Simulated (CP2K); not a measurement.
# A workflow on C2H2FO− (SMILES [O-]/C=C/F)

We compute a geometry optimisation (MNDOD), then a geometry optimisation, then a band of images between two shapes (MNDOD) of C2H2FO−. 

The calculation is run with CP2K 2026.2.

3 further runs of the same task are left out: 3 set aside as unsound or not needed.

## Step 1: The system as given

The species is C2H2FO− (6 atoms), meant as a singlet with charge -1. As SMILES, `[O-]/C=C/F`. The coordinates come from a GFN2-xTB relaxation. The run starts from this shape.

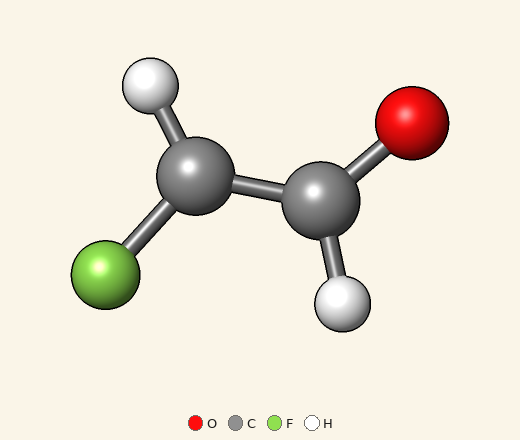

Viewed from a chosen angle; oxygen red, carbon grey, fluorine green, hydrogen white.

## Step 2: A geometry optimisation at MNDOD (run 1)

Input file gas.inp:

```
&GLOBAL
 PROJECT gas
 RUN_TYPE GEO_OPT
 PRINT_LEVEL LOW
&END

&FORCE_EVAL
 METHOD QUICKSTEP
 &DFT
  CHARGE -1
  ! Quickstep
  &QS
   METHOD MNDOD
   EPS_DEFAULT 1.0E-10
   &SE
    &COULOMB
     CUTOFF [angstrom] 50
     RC_RANGE [angstrom] 0
    &END
    &EXCHANGE
     CUTOFF [angstrom] 50
     RC_RANGE [angstrom] 0
    &END
   &END
  &END
  ! cluster boundary conditions
  &POISSON
   PERIODIC NONE
   POISSON_SOLVER ANALYTIC
  &END
  &SCF
   SCF_GUESS ATOMIC
   EPS_SCF 1.0E-06
   MAX_SCF 150
   ADDED_MOS 8
   &DIAGONALIZATION
    ALGORITHM STANDARD
   &END
   &MIXING
    METHOD DIRECT_P_MIXING
    ALPHA 0.4
   &END
  &END
  &PRINT
   &MOMENTS
    PERIODIC F
    REFERENCE COM
    MAX_MOMENT 1
   &END
   &MULLIKEN OFF
   &END
   &HIRSHFELD OFF
   &END
  &END
 &END
 &SUBSYS
  &CELL
   ABC 11.2 9.6 11
   PERIODIC NONE
  &END
  &COORD
   O      7.199845     5.614985     5.264680
   C      6.106955     5.021615     5.046350
   C      5.174445     4.645695     5.944840
   F      4.000155     3.985015     5.526100
   H      5.843755     4.757985     3.985740
   H      5.186505     4.779945     7.014260
  &END
 &END
&END

! ionic moves
&MOTION
 &GEO_OPT
  OPTIMIZER BFGS
  MAX_ITER 100
  MAX_FORCE 4.5E-04
  RMS_FORCE 3.0E-04
 &END
 &PRINT
  &TRAJECTORY
   &EACH
    GEO_OPT 1
   &END
  &END
  &FORCES ON
   &EACH
    GEO_OPT 1
   &END
  &END
  &RESTART OFF
  &END
  &RESTART_HISTORY OFF
  &END
 &END
&END
```

Launch:

```sh
$ OMP_NUM_THREADS=1 cp2k.psmp -i gas.inp -o gas.out
```

The log of the run:

```text
CP2K| version string:                                       CP2K version 2026.2
[...]
 GLOBAL| Method name                                                        CP2K
[...]
 GLOBAL| Run type                                                        GEO_OPT
[...]
                             - Atoms:                                          6
[...]
                             - Spherical basis functions:                     18
[...]
 Number of electrons:                                                         24
[...]
     1 P_Mix/Diag. 0.40E+00    0.0     0.74450769       -34.8345967568 -3.48E+01
[...]
  *** SCF run converged in    16 steps ***
[...]
 ENERGY| Total FORCE_EVAL ( QS ) energy [hartree]            -39.912197697477836
[...]
 OPT| Step number                                                              0
[...]
 OPT| Total energy [hartree]                                      -39.9121976975
[...]
 OPT| Step number                                                              5
[...]
 OPT| Total energy [hartree]                                      -39.9205728736
[...]
     1 P_Mix/Diag. 0.40E+00    0.0     0.00000018       -39.9205733145 -3.99E+01
  *** SCF run converged in     1 steps ***
  Core-core repulsion energy [eV]:                           1340.73262431268790
  Core Hamiltonian energy [eV]:                             -1831.71227021434765
  Two-electron integral energy [eV]:                        -1190.62879666807021
  Electronic energy [eV]:                                   -2427.02666854838299
  Total energy [eV]:                                        -1086.29404423569508
  Atomic reference energy [eV]:                              1082.10761647676804
  Heat of formation [kcal/mol]:                               -96.54132522847597
[...]
 ENERGY| Total FORCE_EVAL ( QS ) energy [hartree]            -39.920573314538132
[...]
```

Wall time 1.2 s (1 thread of Intel Xeon 6975P-C (Granite Rapids), shared host); peak memory 0.18 GiB.

The path in brief:

```tsv
step	energy from the first frame kept (eV)	largest force (eV/Å)
1	0.0000	1.1116
2	-0.0112	0.4706
3	-0.0155	0.1055
4	-0.0160	0.0320
5	-0.0161	0.0273
6	-0.0161	0.0052
7	-0.0161	0.0052
```

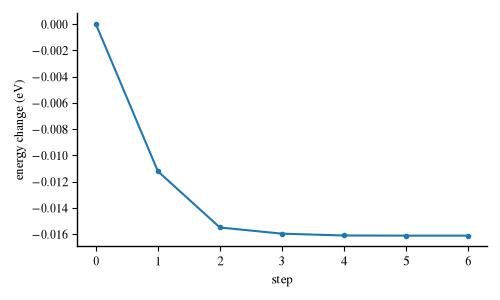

Energy along the run.

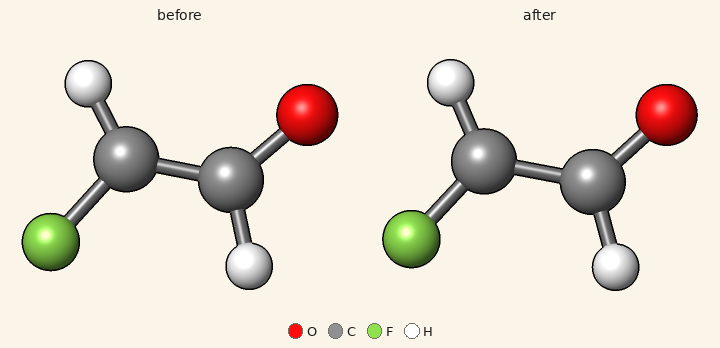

Before and after, at one scale.

After the run. Bond lengths: O1–C2 1.257 Å, C2–C3 1.399 Å, C3–F4 1.340 Å, C2–H5 1.124 Å, C3–H6 1.089 Å. Angles: O1–C2–C3 126.4°, C2–C3–F4 121.7°, O1–C2–H5 117.3°, C3–C2–H5 116.3°, C2–C3–H6 124.2°, F4–C3–H6 114.1°.

## Step 3: A geometry optimisation at MNDOD (run 2)

Input file mol.inp:

```
&GLOBAL
  PROJECT mol
  RUN_TYPE GEO_OPT
  PRINT_LEVEL LOW
&END GLOBAL

&FORCE_EVAL
  METHOD QUICKSTEP
  &DFT
    CHARGE -1
    &QS
      METHOD MNDOD
      EPS_DEFAULT 1.0E-10
      &SE
        &COULOMB
          CUTOFF [angstrom] 50
          RC_RANGE [angstrom] 0
        &END COULOMB
        &EXCHANGE
          CUTOFF [angstrom] 50
          RC_RANGE [angstrom] 0
        &END EXCHANGE
      &END SE
    &END QS
    ! isolated system
    &POISSON
      PERIODIC NONE
      POISSON_SOLVER ANALYTIC
    &END POISSON
    &SCF
      SCF_GUESS ATOMIC
      EPS_SCF 1.0E-06
      MAX_SCF 150
      ADDED_MOS 8
      &DIAGONALIZATION
        ALGORITHM STANDARD
      &END DIAGONALIZATION
      &MIXING
        METHOD DIRECT_P_MIXING
        ALPHA 0.4
      &END MIXING
    &END SCF
    ! extra output
    &PRINT
      &MOMENTS
        PERIODIC F
        REFERENCE COM
        MAX_MOMENT 1
      &END MOMENTS
      &MULLIKEN OFF
      &END MULLIKEN
      &HIRSHFELD OFF
      &END HIRSHFELD
    &END PRINT
  &END DFT
  ! atoms, cell and kinds
  &SUBSYS
    ! box in angstrom
    &CELL
      ABC 11.1 9.8 10.9
      PERIODIC NONE
    &END CELL
    &COORD
      O      5.962624     5.812878     3.978021
      C      6.099466     5.023723     4.954070
      C      5.166956     4.647802     5.852560
      F      3.992666     3.987123     5.433820
      H      7.107333     4.557126     5.127734
      H      5.179016     4.782053     6.921980
    &END COORD
  &END SUBSYS
&END FORCE_EVAL

&MOTION
  &GEO_OPT
    OPTIMIZER BFGS
    MAX_ITER 100
    MAX_FORCE 4.5E-04
    RMS_FORCE 3.0E-04
  &END GEO_OPT
  &PRINT
    &TRAJECTORY
      &EACH
        GEO_OPT 1
      &END EACH
    &END TRAJECTORY
    &FORCES ON
      &EACH
        GEO_OPT 1
      &END EACH
    &END FORCES
    &RESTART OFF
    &END RESTART
    &RESTART_HISTORY OFF
    &END RESTART_HISTORY
  &END PRINT
&END MOTION
```

Launch:

```sh
$ OMP_NUM_THREADS=1 cp2k.psmp -i mol.inp -o mol.out
```

The log of the run:

```text
CP2K| version string:                                       CP2K version 2026.2
[...]
 GLOBAL| Method name                                                        CP2K
[...]
 GLOBAL| Run type                                                        GEO_OPT
[...]
                             - Atoms:                                          6
[...]
                             - Spherical basis functions:                     18
[...]
 Number of electrons:                                                         24
[...]
     1 P_Mix/Diag. 0.40E+00    0.0     0.73619464       -34.8362487369 -3.48E+01
[...]
  *** SCF run converged in    17 steps ***
[...]
 ENERGY| Total FORCE_EVAL ( QS ) energy [hartree]            -39.881530929561819
[...]
 OPT| Step number                                                              0
[...]
 OPT| Total energy [hartree]                                      -39.8815309296
[...]
 OPT| Step number                                                             12
[...]
 OPT| Total energy [hartree]                                      -39.9195690698
[...]
     1 P_Mix/Diag. 0.40E+00    0.0     0.00000044       -39.9195704432 -3.99E+01
  *** SCF run converged in     1 steps ***
  Core-core repulsion energy [eV]:                           1360.51477486958947
  Core Hamiltonian energy [eV]:                             -1829.51495119633864
  Two-electron integral energy [eV]:                        -1234.53315678533318
  Electronic energy [eV]:                                   -2446.78152958900500
  Total energy [eV]:                                        -1086.26675471941553
  Atomic reference energy [eV]:                              1082.10761647676804
  Heat of formation [kcal/mol]:                               -95.91201398314645
[...]
 ENERGY| Total FORCE_EVAL ( QS ) energy [hartree]            -39.919570443224302
[...]
```

Run time: 1.1 s. Hardware: 1 thread of Intel Xeon 6975P-C (Granite Rapids), shared host; peak memory 0.18 GiB.

Step by step:

```tsv
step	energy from the first frame kept (eV)	largest force (eV/Å)
1	0.0000	1.2346
2	-0.1506	2.0504
3	-0.3088	1.5989
4	-0.4220	2.3490
5	-0.4990	2.1459
6	-0.5333	1.0549
7	-0.5512	0.7475
8	-0.5658	0.3388
9	-0.5694	0.2016
10	-0.5705	0.1902
11	-0.5711	0.1275
12	-0.5713	0.0392
13	-0.5713	0.0249
14	-0.5713	0.0249
```

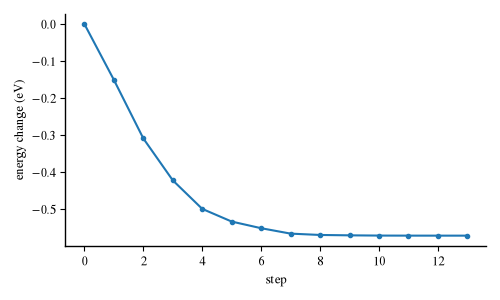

Energy along the run.

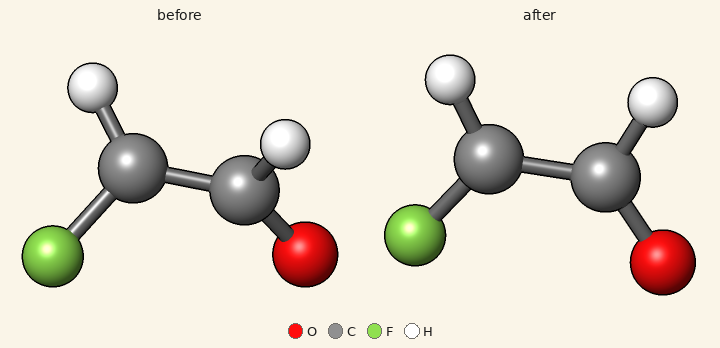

Before and after, at one scale.

After the run. Bond lengths: O1–C2 1.255 Å, C2–C3 1.397 Å, C3–F4 1.336 Å, C2–H5 1.126 Å, C3–H6 1.091 Å. Angles: O1–C2–C3 129.9°, C2–C3–F4 123.9°, O1–C2–H5 117.5°, C3–C2–H5 112.6°, C2–C3–H6 122.1°, F4–C3–H6 114.0°.

## Step 4: A band of images between two shapes at MNDOD (band type CI-NEB, end cart set, images 5, spring 0.05 Eh/bohr^2) (run 3)

Input file start.xyz:

```xyz
6

O      7.377739     5.606650     5.545667
C      6.298621     5.015398     5.287719
C      5.325618     4.621254     6.212329
F      4.204527     3.993350     5.831121
H      6.086492     4.776186     4.210350
H      5.398539     4.788002     7.286303
```

Input file end.xyz:

```xyz
6

O      6.176171     5.422258     4.013698
C      6.290077     5.036412     5.202021
C      5.318576     4.568010     6.090138
F      4.022261     4.456046     5.785229
H      7.319072     5.057390     5.658229
H      5.561767     4.266184     7.110327
```

Input file molecule.inp:

```
&GLOBAL
  PROJECT molecule
  RUN_TYPE BAND
  PRINT_LEVEL LOW
&END GLOBAL

&FORCE_EVAL
  METHOD QUICKSTEP
  &DFT
    CHARGE -1
    MULTIPLICITY 1
    &QS
      METHOD MNDOD
      EPS_DEFAULT 1.0E-10
      &SE
        &COULOMB
          CUTOFF [angstrom] 50
          RC_RANGE [angstrom] 0
        &END COULOMB
        &EXCHANGE
          CUTOFF [angstrom] 50
          RC_RANGE [angstrom] 0
        &END EXCHANGE
      &END SE
    &END QS
    &POISSON
      PERIODIC NONE
      POISSON_SOLVER ANALYTIC
    &END POISSON
    &SCF
      SCF_GUESS ATOMIC
      EPS_SCF 1.0E-06
      MAX_SCF 150
      ADDED_MOS 8
      &DIAGONALIZATION
        ALGORITHM STANDARD
      &END DIAGONALIZATION
      &MIXING
        METHOD DIRECT_P_MIXING
        ALPHA 0.4
      &END MIXING
    &END SCF
    &PRINT
      &MULLIKEN OFF
      &END MULLIKEN
      &HIRSHFELD OFF
      &END HIRSHFELD
    &END PRINT
  &END DFT
  &SUBSYS
    &CELL
      ABC [angstrom] 11.4 9.6 11.3
      PERIODIC NONE
    &END CELL
    &TOPOLOGY
      COORD_FILE_NAME start.xyz
      COORD_FILE_FORMAT XYZ
    &END TOPOLOGY
  &END SUBSYS
&END FORCE_EVAL

&MOTION
  &BAND
    BAND_TYPE CI-NEB
    NUMBER_OF_REPLICA 5
    K_SPRING 0.05
    ROTATE_FRAMES T
    ALIGN_FRAMES T
    &CONVERGENCE_CONTROL
      MAX_FORCE 0.001
      RMS_FORCE 0.0007
      MAX_DR 0.005
      RMS_DR 0.003
    &END CONVERGENCE_CONTROL
    &CI_NEB
      NSTEPS_IT 5
    &END CI_NEB
    &OPTIMIZE_BAND
      OPT_TYPE DIIS
      &DIIS
        MAX_STEPS 100
        N_DIIS 3
        NO_LS T
        STEPSIZE 1.0
        MAX_STEPSIZE 2.0
      &END DIIS
    &END OPTIMIZE_BAND
    &REPLICA
      COORD_FILE_NAME start.xyz
    &END REPLICA
    &REPLICA
      COORD_FILE_NAME end.xyz
    &END REPLICA
    &PROGRAM_RUN_INFO
      INITIAL_CONFIGURATION_INFO T
    &END PROGRAM_RUN_INFO
    &CONVERGENCE_INFO ON
    &END CONVERGENCE_INFO
  &END BAND
  &PRINT
    &RESTART OFF
    &END RESTART
    &RESTART_HISTORY OFF
    &END RESTART_HISTORY
  &END PRINT
&END MOTION
```

Launch:

```sh
$ OMP_NUM_THREADS=1 cp2k.psmp -i molecule.inp -o molecule.out
```

The log of the run:

```text
CP2K| version string:                                       CP2K version 2026.2
 CP2K| Input file name                                              molecule.inp

[... 31 lines left out ...]
 *** warning.                                                              ***
[... 550 lines left out ...]
 BAND TOTAL ENERGY [au]        =                             -199.14117792570809
[... 441 lines left out ...]
 BAND TOTAL ENERGY [au]        =                             -199.49195374270627
[... 441 lines left out ...]
 BAND TOTAL ENERGY [au]        =                             -199.50303239303796
[... 402 lines left out ...]
 dump_neb_final: Done!
[... 14 lines left out ...]
 -------------------------------------------------------------------------------
```

Run time: 12 s. Hardware: 1 thread of Intel Xeon 6975P-C (Granite Rapids), shared host; peak memory 0.19 GiB.

The run stopped without converging.

## Step 5: Outcome

| quantity | value |
| --- | --- |
| run 1, MNDOD: total energy at the end | -39.92057 Eh |
| run 1, MNDOD: heat of formation | -96.5 kcal/mol |
| run 2, MNDOD: total energy at the end | -39.91957 Eh |
| run 2, MNDOD: heat of formation | -95.9 kcal/mol |
| run 3, MNDOD | no result (not converged) |

What this shows: The optimisation (run 1, MNDOD) took 6 steps. The optimisation (run 2, MNDOD) took 13 steps. 1 of the 3 runs did not end normally.
